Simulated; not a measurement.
## Electronic structure of H₆OSi₂···H₂O in real space

```yaml
atoms:
  - { symbol: Si, position_ang: [-0.9973, 1.1009, 0.4571] }
  - { symbol: O, position_ang: [-1.5782, -2.0320, -0.7903] }
  - { symbol: H, position_ang: [-0.4532, 2.4282, 0.8511] }
  - { symbol: H, position_ang: [-1.9142, 1.2597, -0.6950] }
  - { symbol: H, position_ang: [-1.7052, 0.4927, 1.6070] }
  - { symbol: H, position_ang: [-0.7813, -1.5031, -0.6713] }
  - { symbol: O, position_ang: [0.2559, 0.1301, -0.0072] }
  - { symbol: Si, position_ang: [1.8858, 0.0363, 0.2002] }
  - { symbol: H, position_ang: [-1.8184, -1.9206, -1.7123] }
  - { symbol: H, position_ang: [2.5037, 1.3634, -0.0534] }
  - { symbol: H, position_ang: [2.2032, -0.3967, 1.5845] }
  - { symbol: H, position_ang: [2.3993, -0.9590, -0.7705] }
```

The product side of a reaction path; geometry: PBE0-D4/def2-TZVP.

Theory: RKS PBE0-D4/def2-TZVPP.

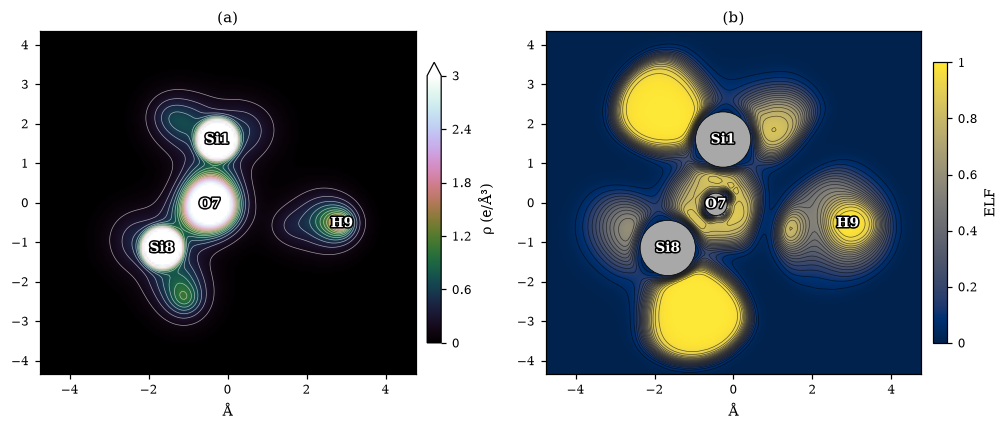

Figure 1. (a) total electron density; (b) electron localisation function on the plane of atoms Si1, O7 and Si8. Grey discs cover the atomic cores in the ELF map.

Q: Interpret the plot.

A:
- The section cuts through Si, O and H sites.
- Si–O (1.65 Å): ρ is about 1.1 e/Å³ halfway; the ELF peaks at about 0.85 between the atoms: a polar covalent bond.

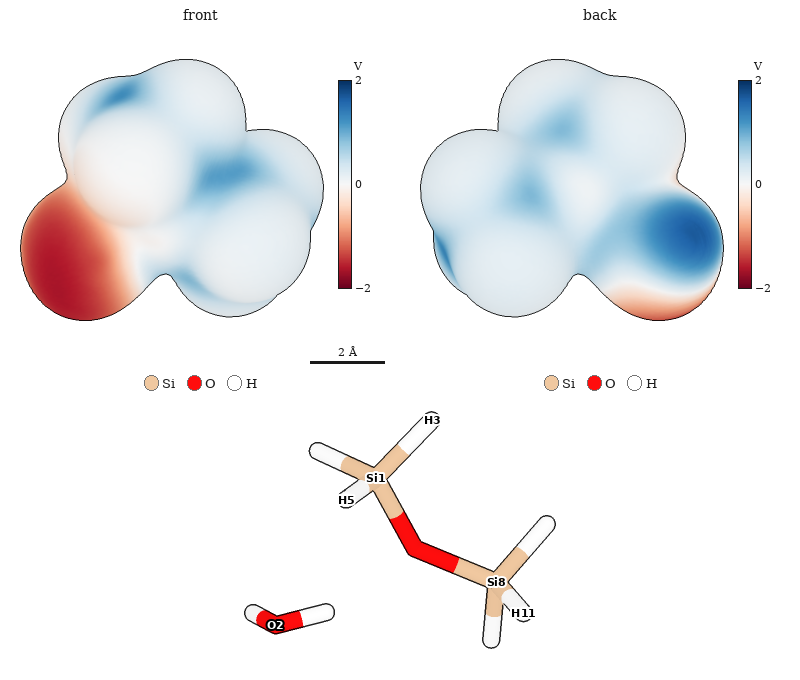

Figure 2. The electrostatic potential painted on the density surface at 0.001 e/bohr³, seen from the front and from behind; the colour scale runs from red (negative) to blue (positive). The bare structure is drawn below in the same view.

Q: Where is the surface potential most negative and most positive?

A: The most negative region (about −1.6 V) lies over O2, the most positive (about +1.6 V) over H9. O2 is a likely acceptor of a hydrogen bond.

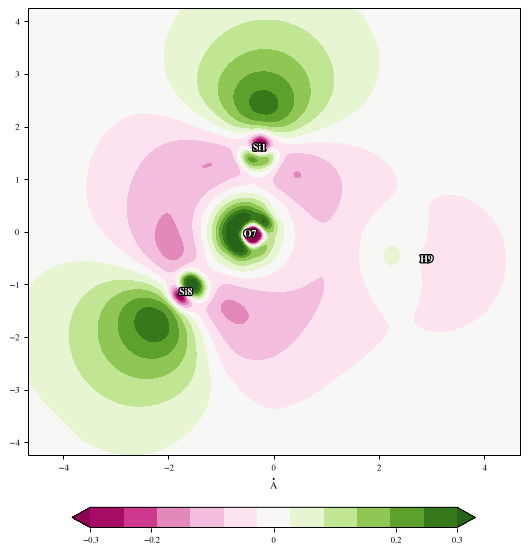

Figure 3. The LUMO on the plane of atoms Si1, O7 and Si8 (values in Å⁻³ᐟ²; the overall sign is arbitrary).

Q: Describe this orbital and give its energy.

A: Its weight (Hirshfeld) is mainly on Si8 (about 35 %), Si1 (about 30 %) and O7 (about 10 %). Its energy is −0.49 eV.

Time and hardware: the PBE0-D4/def2-TZVPP run behind this (12 atoms in its input) needed 2.1 s (wall time) on 4 threads of Arm Neoverse V2. Launch command: `dft run in.yaml --threads 4 --pin off --events-out ev --progress --plain --max-ram 9574MiB`. The host was shared, so the time is rough. The program was a development build.
